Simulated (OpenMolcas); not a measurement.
How methods differ on C2H5Si (SMILES C=C[SiH2])

The species is C2H5Si (8 atoms), meant as a doublet with charge 0. SMILES: `C=C[SiH2]`. The coordinates come from a PBE0-D4/def2-TZVP relaxation.

Quantity: the vertical energy of the quartet above the doublet, in eV. The values are calculated.

```
               level             kind     program  value (eV)  CPU time (all runs)
     UHF/aug-cc-pVDZ     Hartree–Fock  OpenMolcas        3.63                 45 s
  USVWN5/aug-cc-pVDZ              LDA  OpenMolcas        5.14              1.9 min
    UPBE/aug-cc-pVDZ              GGA  OpenMolcas        4.80              2.8 min
U-r2SCAN/aug-cc-pVDZ         meta-GGA  OpenMolcas        4.49                4 min
   UTPSS/aug-cc-pVDZ         meta-GGA  OpenMolcas        4.67              4.1 min
  UBHLYP/aug-cc-pVDZ    global hybrid  OpenMolcas        4.47                3 min
 UM06-2X/aug-cc-pVDZ  hybrid meta-GGA  OpenMolcas        4.82              3.8 min
   UPBE0/aug-cc-pVDZ    global hybrid  OpenMolcas        4.57              2.9 min
```

The values span 3.63 to 5.14 eV. Spin contamination of the reference (⟨S²⟩ at least 0.1 too high) touches UHF/aug-cc-pVDZ. Times are those of the runs behind each value, whatever else they computed, on shared processors: orders of magnitude only.

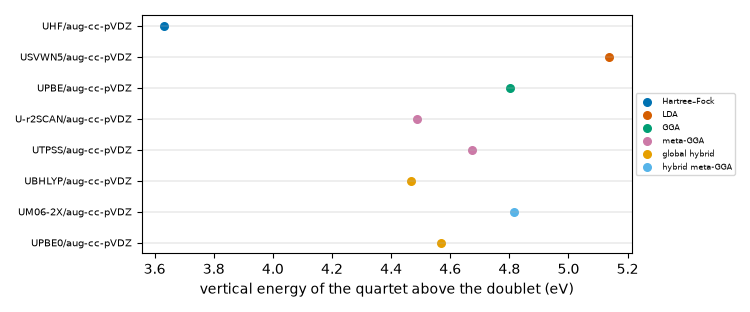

The values of the table, level by level.

Time and hardware: 16 timed runs behind this (inputs of 8 atoms) took 21 s to 2.2 min of wall time each (median 88 s), on one thread of Intel Xeon 6975P-C (Granite Rapids). Launch command of the longest: `pymolcas calc.input > calc.log`. The hosts were shared with other jobs.
